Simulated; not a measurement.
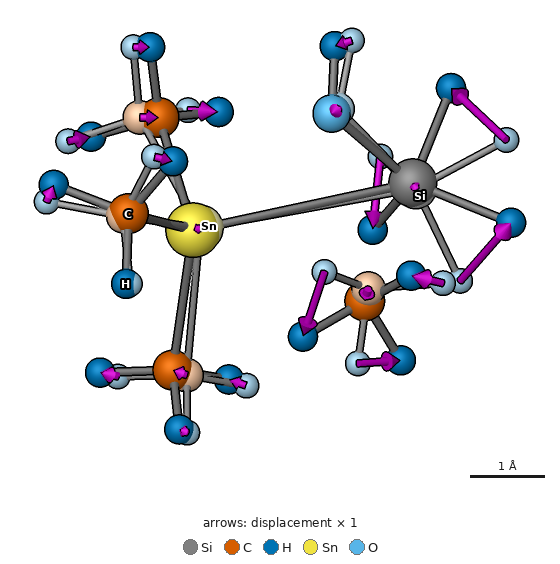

A constrained relaxation of C4H16OSiSn. The starting structure is drawn faded, the final one solid; purple arrows show the displacements, at their true length. The two geometries are superimposed by the best rigid fit.

Style: ball-and-stick. Shown at a tilt.

The reaction that was planned forms Si1–O7, C2–Sn6 and breaks Si1–C2, Sn6–O7 (atoms numbered from 1 in input order).

Method: RKS PBE0-D4/def2-SVP. Settings: held fixed: the distance between atoms 1 (Si) and 7 (O), the distance between atoms 2 (C) and 6 (Sn), the distance between atoms 1 (Si) and 2 (C), the distance between atoms 6 (Sn) and 7 (O), counting from 1; force threshold 0.04 eV/Å; at most 150 steps.

**What did the optimiser do to the structure, and how much energy did it gain?**

The largest moves after the best rigid fit, 1.46 Å, are those of H atoms. By element the largest moves are H 1.46 Å, C 0.27 Å, O 0.20 Å, Si 0.11 Å, Sn 0.11 Å. Some distances before and after: H–Sn 2.655 → 2.493 Å, C–Sn 2.236 → 2.138 Å, H–Si 1.466 → 1.548 Å, Si–Sn 3.038 → 3.107 Å. Bond angles that change, for instance: H–Si–O 161.7° → 129.1°, H–Si–Sn 107.3° → 139.0°, H–Si–Sn 149.0° → 124.3°. The energy falls by 0.566 eV in 16 accepted moves (17 points after the start). Largest force component left free by the constraints: 1.3 eV/Å at the start, 0.034 eV/Å at the end. The line search rejected the trial step at point 15 of the run, counted from 0.

The PBE0-D4/def2-SVP run behind this (23 atoms in its input) needed 82 s on one NVIDIA H100 GPU, with 5 threads of AMD EPYC 7R13. Launch command: `dft run in.yaml --threads 5 --pin off --events-out ev --progress --plain --max-ram 66560MiB --backend cuda --devices 0, --max-vram 37GiB`. The host and GPU were shared, so the time is rough. The program was a development build.
